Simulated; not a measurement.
**SiO: single-point calculation**

SiO (P-6m2, 2 atoms in the cell), computed with DFT, PBEsol, plane waves, PAW, no spin polarisation.

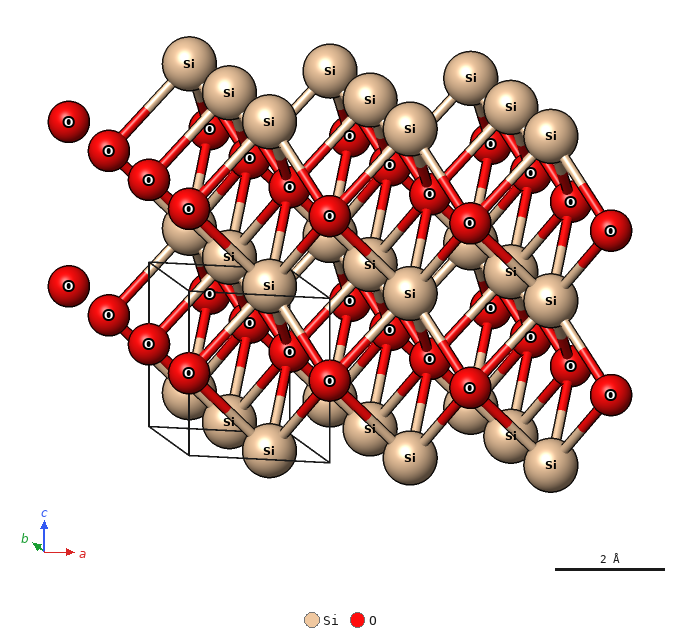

Figure 1. The structure as given in the input (ball-and-stick view of the cell of the calculation, repeated 3 × 3 × 2, seen slightly off an axis).

Summary

```json
{"quantity": "outcome", "value": "converged"}
{"quantity": "space group (tolerance 0.01 Å)", "value": "P-6m2 (187)"}
{"quantity": "electrons treated", "value": "10"}
{"quantity": "free energy", "value": "−1180.9016 eV"}
{"quantity": "Fermi energy", "value": "11.818 eV"}
{"quantity": "gap on the k-point mesh", "value": "none (metallic)"}
{"quantity": "pressure", "value": "−0.01 GPa"}
{"quantity": "largest force (length of the vector)", "value": "under 0.001 eV/Å"}
{"quantity": "hardware", "value": "2 threads of Intel Xeon (Granite Rapids), 192 GiB of memory available, shared host"}
{"quantity": "wall time", "value": "1.3 s (CPU time 2.4 s)"}
{"quantity": "peak memory", "value": "0.4 GiB"}
```

Notes

Settings chosen away from the usual ones: basis.ecutwfc removed.

The input
```yaml
crystal:
  lattice:
    - [2.6662934809, 0.0, 0.0]
    - [-1.3331467404, 2.3090778884, 0.0]
    - [0.0, 0.0, 3.0920200129]
  atoms:
    - { symbol: Si, position: [0.6666666667, 0.3333333333, 0.0] }
    - { symbol: O, position: [0.0, 0.0, 0.5] }
kpoints:
  mp_grid: { grid: [18, 18, 14] }
hamiltonian:
  xc: pbesol
scf:
  occupations: { method: gaussian, width: 0.1 }
output:
  forces: true
  eigenvalues: true
  stress: true
```

Launch command:
```bash
dft run input.yaml --threads 2 --pin off --max-ram 7168MiB --backend cpu --events-out ev --progress --plain --runs-dir out
```

The program's output
```
Engine: dft, x86_64-unknown-linux-gnu
Pseudopotentials: kind: paw
Pseudopotential: Si, paw, valence charge 4, recommended cutoff 420 eV (normal), Si.paw
Pseudopotential: O, paw, valence charge 6, recommended cutoff 420 eV (normal), O.paw
Functional definition: PBEsol
  exchange = pbesol_x
  correlation = pbesol_c
Crystal: 2 atoms, lattice volume = 19.037 Å³
Basis set: ecut = 420 eV, 365 PW (Γ), exchange–correlation on 36×36×48 points (8 copies of the dense FFT grid, shifted against one another)
Bands: 9, of which v1, the nominal top of the filled ones, is band 5 counted from 1 (4 counted from 0)
Symmetry: 12 space group operations
Space group: P-6m2 (ITA 187), of the structure as read, at distance tolerance 2.7e-5 Å
k-points: 296 of 4536 (time reversal used)
Non-local potential: Si, projectors of the file, l = 0: 2, l = 1: 2, l = 2: 2
Non-local potential: O, projectors of the file, l = 0: 2, l = 1: 2, l = 2: 1
PAW form: soft (Blöchl's): semilocal exchange-correlation on the pseudo side does not see the compensation charge
PAW frozen core: Si, regenerated for the run's functional, and the local potential with it (the file was generated under x = pbe(κ = 0.804, μ = 0.2195149727645171), c = pbe(β = 0.06672455060314922))
PAW frozen core: O, regenerated for the run's functional, and the local potential with it (the file was generated under x = pbe(κ = 0.804, μ = 0.2195149727645171), c = pbe(β = 0.06672455060314922))
PAW one-centre angular grid: Si, 110 points (default); XC on 64 Gauss nodes
PAW one-centre angular grid: O, 110 points (default); XC on 64 Gauss nodes
Initial density: superposition of atomic densities (neutral atoms: chi_scale 0, normalization atom), corrected by the library's trained network
Initial wavefunctions: pseudopotential atomic-orbital guess
Functional: x = pbesol(κ = 0.804, μ = 0.12345679012345678), c = pbesol(β = 0.046)
SCF iter   1: F=—  HF=-1180.906243 eV  |F-HF|=—  |Δ(HF+E_count)|=         —  Δρ=1.28e-2  dr2=1.50e-2  ethr=1.77e-3  ⟨swp⟩=5.2  Hψ=19014  notcnv=0
preconditioner: auto → none  [metal: Δε(μ)=0.060 eV  Ē_g=15.057 eV  σ=0.100 eV  W_gap=0.33  n_scr=2 (ndim 8)  ℏωp=26.9 eV  f_vac=0.000  D(μ)=0.28/eV (n_scr^D=0)  sad-step TF]
SCF iter   2: F=—  HF=-1180.903268 eV  |F-HF|=—  |Δ(HF+E_count)|=   2.97e-3  Δρ=6.65e-3  dr2=5.59e-3  ethr=1.50e-4  ⟨swp⟩=1.0  Hψ=5032  notcnv=0
SCF iter   3: F=—  HF=-1180.901648 eV  |F-HF|=—  |Δ(HF+E_count)|=   1.62e-3  Δρ=6.16e-4  dr2=8.60e-5  ethr=5.59e-5  ⟨swp⟩=2.1  Hψ=3939  notcnv=0
SCF iter   4: F=—  HF=-1180.901646 eV  |F-HF|=—  |Δ(HF+E_count)|=   2.54e-6  Δρ=6.71e-5  dr2=3.10e-7  ethr=8.60e-7  ⟨swp⟩=2.4  Hψ=3655  notcnv=0
iter 5 did not close the SCF: its close was put off for the readings that it lacked (scf_convergence_deferred on its scf_iter line)
SCF iter   5: F=-1180.901646 eV  HF=-1180.901646 eV  |F-HF|=8.44e-9  |Δ(HF+E_count)|=   1.57e-7  Δρ=6.18e-6  dr2=1.28e-8  ethr=3.10e-9  ⟨swp⟩=2.5  Hψ=4176  notcnv=0
SCF iter   6: F=-1180.901646 eV  HF=-1180.901646 eV  |F-HF|=5.93e-11  |Δ(HF+E_count)|=   5.05e-9  Δρ=8.24e-7  dr2=9.69e-11  ethr=1.28e-10  ⟨swp⟩=1.9  Hψ=8710  notcnv=0
SCF 1 converged in 6 iterations: F = -1180.901646 eV  dr2 = 9.69e-11
  greatest PAW one-centre occupation: 0.878 electrons in one spin orbital (limit 2), on the O atom at site 1 (counted from 0), in its partial waves of l = 0
```

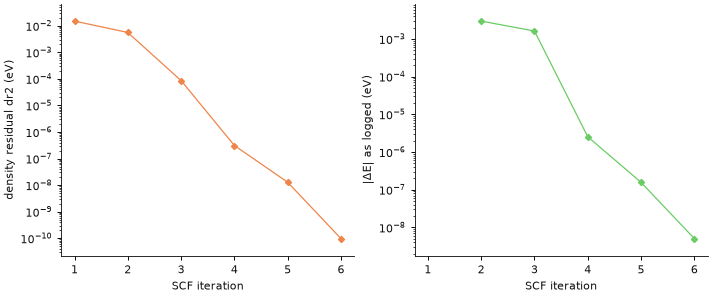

Figure 2. Convergence of the self-consistent field: density residual dr2 and size of the energy change against the SCF iteration. The residual falls at every step.

```
SCF converged after 6 iterations
Free energy (F): -1180.901646 eV
Harris-Foulkes:  -1180.901646 eV  (|F-HF|=5.93e-11)
Internal energy: -1180.900255 eV  (E = F + TS)
E sigma→0 (E₀):  -1180.900950 eV
Entropy (-TS):   -0.001391 eV (-0.696 meV/atom)
Fermi energy:    11.817889 eV
--- Per-component energies (eV) ---
  E_band       = 33.011951
  E_kinetic    = 217.119879
  E_local      = -313.585753  (includes V_loc(G=0)·N_el)
  E_nonlocal   = 72.688293
  E_hartree    = 117.911739
  E_xc         = -129.091943
  E_vxc        = -142.421691  (∫ρ·V_xc dr)
  E_paw        = -649.713865  (= ΣΔE_a)
  E_vpaw       = -36.614440  (= ΣTr[D̂ρ^β])
  E_aug_tail   = 0.002355  (compensation charges beyond the density's cutoff)
  E_ewald      = -496.297808
  E_core_change = 0.066849  (= ΣΔE_core)
  E_smearing   = -0.001391  (= −TS)
  E_closure    = -0.000000  (closes the sum)
  Σ components = -1180.901646   (vs F -1180.901646, Δ=0.00e0)
--- Forces (eV/Å), atoms counted from 1 ---
  atom   1  Si     0.00000000    -0.00000000     0.00000000
  atom   2  O      0.00000000     0.00000000     0.00000000
  max |Σ_I F_I| component: 1.48e-16 eV/Å
--- Stress (GPa, compression-positive) ---
       -0.012167       0.000000       0.000000
       -0.000000      -0.012167       0.000000
        0.000000       0.000000      -0.006495
  P = ⅓ Tr σ = -0.0103 GPa (-0.103 kbar)
--- Band table (eV; the first three rows and the last of 296) ---
  k-point 0: bands = ["-9.9735", "4.4366", "4.7829", "8.8671", "8.8671", "18.8473", "20.4242", "21.7591", "21.7591"]
  k-point 1: bands = ["-9.9323", "3.2319", "6.0246", "8.8816", "8.8816", "18.6196", "20.6927", "21.8055", "21.8055"]
  k-point 2: bands = ["-9.8128", "1.9470", "7.4230", "8.9227", "8.9227", "18.0990", "21.3501", "21.9394", "21.9394"]
  k-point 295: bands = ["-7.0115", "3.4556", "4.4110", "5.5884", "8.9376", "9.1473", "17.6706", "19.6562", "23.7647"]
```

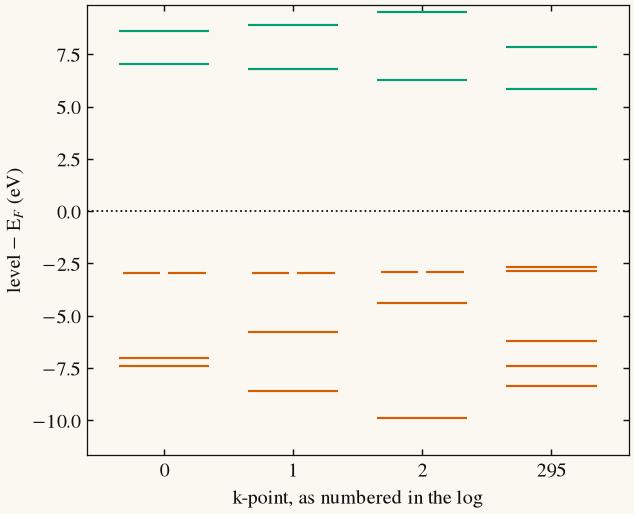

Figure 3. Kohn–Sham levels near the Fermi level (dotted) at the few k-points that the log prints; levels within 0.02 eV of each other stand side by side. The system is metallic on the full mesh.
